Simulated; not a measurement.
# States layer by layer in Mg/Pd(111)

The density of states of Mg/Pd(111), projected onto the atoms of each layer (PBE, 6 × 6 k-points in the plane). Symbols along the top name the layers, the dashed line is the Fermi level. The brightest or darkest 1 % of values share one colour.

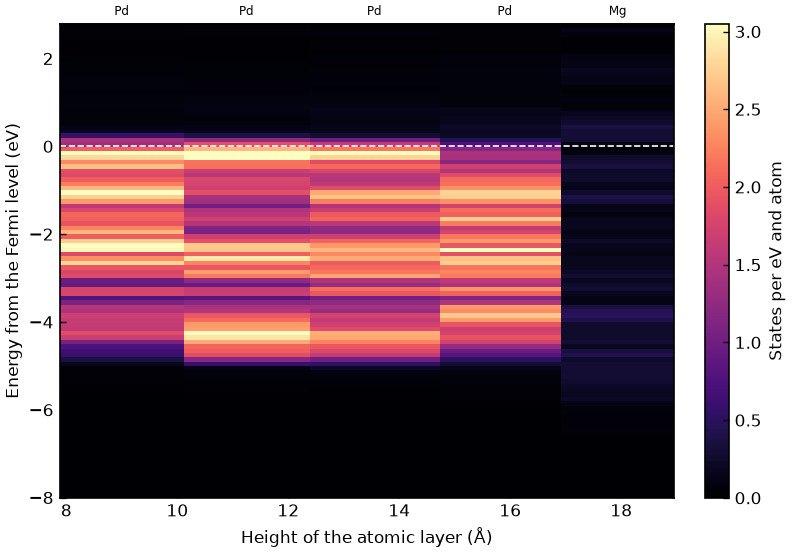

Within 1 eV of the Fermi level the Pd layer at 9.0 Å has the most states, 1.38 per eV and atom, and the Mg layer at 17.9 Å the fewest, 0.21. There is one Mg atom to 13.1 Å² of surface. Mg sits on the upper face alone, in fcc hollows; whether it would rather sit elsewhere isn't told here. The lower face is bare. Only some of the empty bands were computed, so the map stops below the last of them and may lack states near its top.

Measured cost: 6.4 min on 4 threads of Arm Neoverse V1, shared host (relaxation of atoms and DOS, PBE, MgPd8, 18 atoms, k-mesh 6×6×1, cutoff 420 eV).
